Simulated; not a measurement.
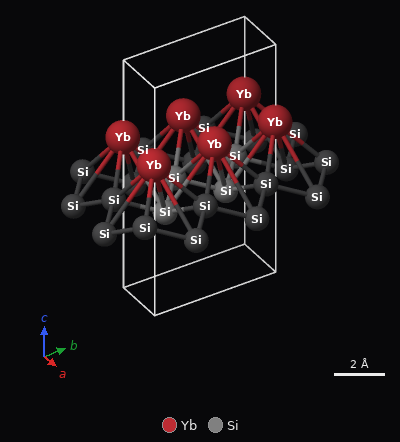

The structure (ball-and-stick view of the 1 × 2 repeat of the cell, with the vacuum cut short, seen slightly off an axis; neighbours outside the cell are drawn fainter).

**Run report: YbSi$_{2}$, single-point calculation**

The run: single-point calculation of YbSi$_{2}$ (slab, 3 atoms in the cell). Method and program: DFT, revPBE, dispersion d3bj, plane waves, PAW, no spin polarisation.

## Input file
```yaml
crystal:
  lattice:
    - [3.9698100666, 0.0, 0.0]
    - [-1.9849050333, 3.274244158, 0.0]
    - [0.0, 0.0, 30.0]
  atoms:
    - { symbol: Yb, position: [-0.00468271, -0.00936542, 0.5743665595] }
    - { symbol: Si, position: [0.3334597053, 0.6669194107, 0.5089993397] }
    - { symbol: Si, position: [0.6712230046, 0.3424460093, 0.4833007675] }
  periodic: [true, true, false]
kpoints:
  mp_grid: { grid: [12, 12, 1] }
hamiltonian:
  xc: revpbe
  dispersion: d3bj
scf:
  occupations: { method: gaussian, width: 0.02 }
output:
  forces: true
  eigenvalues: true
  stress: true
```

Run as:
```bash
dft run input.yaml --threads 2 --pin off --max-ram 5632MiB --backend cpu --events-out ev --progress --plain --runs-dir out
```

## The program's output
```
Engine: dft, x86_64-unknown-linux-gnu
Pseudopotentials: kind: paw
Pseudopotential: Yb, paw, valence charge 24, recommended cutoff 420 eV (normal), Yb.paw
Pseudopotential: Si, paw, valence charge 4, recommended cutoff 420 eV (normal), Si.paw
Functional definition: revPBE
  parameter kappa = 1.245
  parameter beta = 0.06672455060314922
  exchange = pbe_x(kappa = kappa, mu = beta*pi^2/3)
  correlation = pbe_c(beta = beta)
Crystal: 3 atoms, lattice volume = 389.944 Å³
Basis set: ecut = 420 eV, 7693 PW (Γ), exchange–correlation on 54×54×432 points (8 copies of the dense FFT grid, shifted against one another)
Bands: 20, of which v1, the nominal top of the filled ones, is band 16 counted from 1 (15 counted from 0)
Symmetry: 2 space group operations
Space group: Cm (ITA 8), of the structure as read, at distance tolerance 7.3e-5 Å
k-points: 43 of 144 (time reversal used)
Non-local potential: Yb, projectors of the file, l = 0: 3, l = 1: 2, l = 2: 2, l = 3: 3
Non-local potential: Si, projectors of the file, l = 0: 2, l = 1: 2, l = 2: 2
PAW form: soft (Blöchl's): semilocal exchange-correlation on the pseudo side does not see the compensation charge
PAW frozen core: Yb, regenerated for the run's functional, and the local potential with it (the file was generated under x = pbe(κ = 0.804, μ = 0.2195149727645171), c = pbe(β = 0.06672455060314922))
PAW frozen core: Si, regenerated for the run's functional, and the local potential with it (the file was generated under x = pbe(κ = 0.804, μ = 0.2195149727645171), c = pbe(β = 0.06672455060314922))
PAW one-centre angular grid: Yb, 590 points (default); XC on 64 Gauss nodes
PAW one-centre angular grid: Si, 110 points (default); XC on 64 Gauss nodes
Initial density: superposition of atomic densities (neutral atoms: chi_scale 0, normalization atom), corrected by the library's trained network
Initial wavefunctions: pseudopotential atomic-orbital guess
Functional: x = revpbe(κ = 1.245, μ = 0.2195149727645171), c = pbe(β = 0.06672455060314922)
SCF iter   1: F=—  HF=-15080.542135 eV  |F-HF|=—  |Δ(HF+E_count)|=         —  Δρ=5.85e-3  dr2=1.77e-1  ethr=1.77e-3  ⟨swp⟩=12.5  Hψ=7067  notcnv=0
preconditioner: auto → none  [insulator: Δε(μ)=0.331 eV  Ē_g=4.016 eV  σ=0.020 eV  W_gap=1.00  n_scr=16 (ndim 8)  ℏωp=9.2 eV  f_vac=0.749  D(μ)=0.00/eV (n_scr^D=0)  ε∞_Penn≈6.3]
SCF iter   2: F=—  HF=-15081.061367 eV  |F-HF|=—  |Δ(HF+E_count)|=   5.19e-1  Δρ=6.31e-2  dr2=1.50e1  ethr=5.53e-4  ⟨swp⟩=5.1  Hψ=2830  notcnv=0  recentre
preconditioner: auto → LDOS  [metal: Δε(μ)=0.005 eV  Ē_g=3.396 eV  σ=0.020 eV  W_gap=0.13  n_scr=16 (ndim 8)  ℏωp=9.2 eV  f_vac=0.749  D(μ)=12.08/eV (n_scr^D=108)  β→1.0]
SCF iter   3: F=—  HF=-15080.534462 eV  |F-HF|=—  |Δ(HF+E_count)|=   5.27e-1  Δρ=5.27e-3  dr2=1.26e-1  ethr=5.53e-4  ⟨swp⟩=5.2  Hψ=2779  notcnv=0
SCF iter   4: F=—  HF=-15080.521357 eV  |F-HF|=—  |Δ(HF+E_count)|=   1.31e-2  Δρ=3.83e-3  dr2=5.85e-2  ethr=3.94e-4  ⟨swp⟩=2.1  Hψ=1375  notcnv=0
SCF iter   5: F=—  HF=-15080.516384 eV  |F-HF|=—  |Δ(HF+E_count)|=   4.97e-3  Δρ=2.91e-3  dr2=3.41e-2  ethr=1.83e-4  ⟨swp⟩=2.0  Hψ=1015  notcnv=0
SCF iter   6: F=—  HF=-15080.514224 eV  |F-HF|=—  |Δ(HF+E_count)|=   2.16e-3  Δρ=1.90e-3  dr2=1.43e-2  ethr=1.06e-4  ⟨swp⟩=2.2  Hψ=1049  notcnv=0  defer=1
SCF iter   7: F=—  HF=-15080.513105 eV  |F-HF|=—  |Δ(HF+E_count)|=   1.12e-3  Δρ=5.23e-4  dr2=9.23e-4  ethr=4.48e-5  ⟨swp⟩=3.5  Hψ=1459  notcnv=0  defer=1
SCF iter   8: F=—  HF=-15080.513065 eV  |F-HF|=—  |Δ(HF+E_count)|=   3.98e-5  Δρ=3.29e-4  dr2=4.28e-4  ethr=2.88e-6  ⟨swp⟩=2.2  Hψ=1368  notcnv=0
SCF iter   9: F=—  HF=-15080.513033 eV  |F-HF|=—  |Δ(HF+E_count)|=   3.14e-5  Δρ=4.82e-5  dr2=1.77e-5  ethr=1.34e-6  ⟨swp⟩=2.5  Hψ=1427  notcnv=0
SCF iter  10: F=—  HF=-15080.513090 eV  |F-HF|=—  |Δ(HF+E_count)|=   5.62e-5  Δρ=2.30e-5  dr2=2.91e-6  ethr=5.53e-8  ⟨swp⟩=3.3  Hψ=1903  notcnv=0
SCF iter  11: F=—  HF=-15080.513089 eV  |F-HF|=—  |Δ(HF+E_count)|=   1.69e-7  Δρ=1.61e-5  dr2=1.10e-6  ethr=9.10e-9  ⟨swp⟩=3.2  Hψ=1730  notcnv=0
SCF iter  12: F=-15080.513089 eV  HF=-15080.513089 eV  |F-HF|=6.05e-8  |Δ(HF+E_count)|=   8.87e-8  Δρ=2.69e-6  dr2=8.93e-8  ethr=3.13e-10  ⟨swp⟩=8.5  Hψ=6037  notcnv=0
SCF 1 converged in 12 iterations: F = -15080.513089 eV  dr2 = 8.93e-8
  greatest PAW one-centre occupation: 0.997 electrons in one spin orbital (limit 2), on the Yb atom at site 0 (counted from 0), in its partial waves of l = 0
```

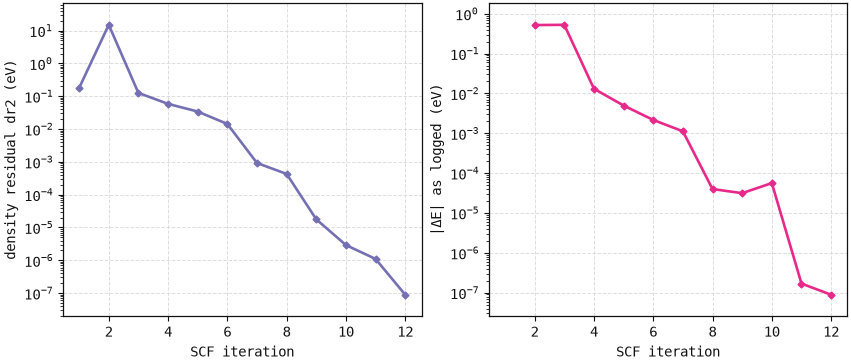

Convergence of the self-consistent field: density residual dr2 and size of the energy change against the SCF iteration. The residual comes down, with one marked jump up, by a factor of about 80, at step 2.

```
SCF converged after 12 iterations
Free energy (F): -15080.513089 eV
Harris-Foulkes:  -15080.513089 eV  (|F-HF|=6.05e-8)
Internal energy: -15080.513089 eV  (E = F + TS)
E sigma→0 (E₀):  -15080.513089 eV
Fermi energy:    -3.901809 eV
--- Per-component energies (eV) ---
  E_band       = -421.395819
  E_kinetic    = 431.678273
  E_local      = -50990.658180  (includes V_loc(G=0)·N_el)
  E_nonlocal   = 603.094672
  E_hartree    = 24858.974547
  E_xc         = -272.541247
  E_vxc        = -294.392411  (∫ρ·V_xc dr)
  E_paw        = -8393.291313  (= ΣΔE_a)
  E_vpaw       = 110.912839  (= ΣTr[D̂ρ^β])
  E_aug_tail   = 0.000016  (compensation charges beyond the density's cutoff)
  E_ewald      = 18683.544745
  E_disp       = -1.173159  (pairwise vdW)
  E_core_change = -0.141444  (= ΣΔE_core)
  E_smearing   = -0.000000  (= −TS)
  E_closure    = -0.000000  (closes the sum)
  Σ components = -15080.513089   (vs F -15080.513089, Δ=0.00e0)
--- Forces (eV/Å), atoms counted from 1 ---
  atom   1  Yb     0.00000000     0.00126229     0.07868929
  atom   2  Si     0.00000000    -0.00492704    -0.03385790
  atom   3  Si     0.00000000     0.00367086    -0.04487585
  max |Σ_I F_I| component: 4.45e-5 eV/Å
--- 2D stress c σ (N/m, compression-positive) ---
       -3.259634       0.000000       0.000000
        0.000000      -0.968061       0.000000
        0.000000       0.000000       0.000000
  P = ½ c Tr σ = -2.1138 N/m
--- Band table (eV; the first three rows and the last of 43) ---
  k-point 0: bands = ["-55.5386", "-28.0322", "-27.8319", "-27.8185", "-15.0200", "-8.7236", "-5.3568", "-5.3189", "-4.9469", "-4.3343", "-4.2180", "-4.2170", "-4.2106", "-4.1843", "-4.1760", "-4.1534", "-3.1370", "-2.3606 (-2.3606°)", "-2.0858", "-1.5900"]
  k-point 1: bands = ["-55.5381", "-28.0300", "-27.8353", "-27.8314", "-14.9346", "-8.6324", "-5.6356", "-5.4921", "-5.2024", "-4.3214", "-4.2258", "-4.2226", "-4.2142", "-4.1903", "-4.1778", "-4.1743", "-3.1536", "-2.3126 (-2.3126°)", "-1.8576", "-1.2812"]
  k-point 2: bands = ["-55.5368", "-28.0241", "-27.8664", "-27.8448", "-14.6807", "-8.4087", "-6.7486", "-5.8758", "-5.0189", "-4.3173", "-4.2444", "-4.2262", "-4.2137", "-4.2057", "-4.1819", "-4.1747", "-3.3264", "-2.2825 (-2.2825°)", "-1.7161", "-1.3459"]
  k-point 42: bands = ["-55.5331", "-28.0046", "-27.9515", "-27.9038", "-13.0718", "-10.5186", "-7.9580", "-6.4118", "-4.5594", "-4.2665", "-4.2410", "-4.2363", "-4.2285", "-4.2014", "-4.1886", "-4.1162", "-3.4888", "-2.0384", "-1.3753", "-0.3860"]
  ° read free of the cell's end (the report's vacuum.weakly_bound_levels)
```

## Key numbers

```tsv
quantity	value
outcome	converged
electrons treated	32
free energy	−15080.5131 eV
Fermi energy	−3.902 eV
gap on the k-point mesh	0.28 eV
largest force (length of the vector)	0.079 eV/Å
hardware	2 threads of Intel Xeon (Sapphire Rapids), 192 GiB of memory available, shared host
wall time	21 s (CPU time 41 s)
peak memory	0.77 GiB
```

## Notes

Settings chosen away from the usual ones: hamiltonian.xc set to revpbe (from pbe); basis.ecutwfc removed.
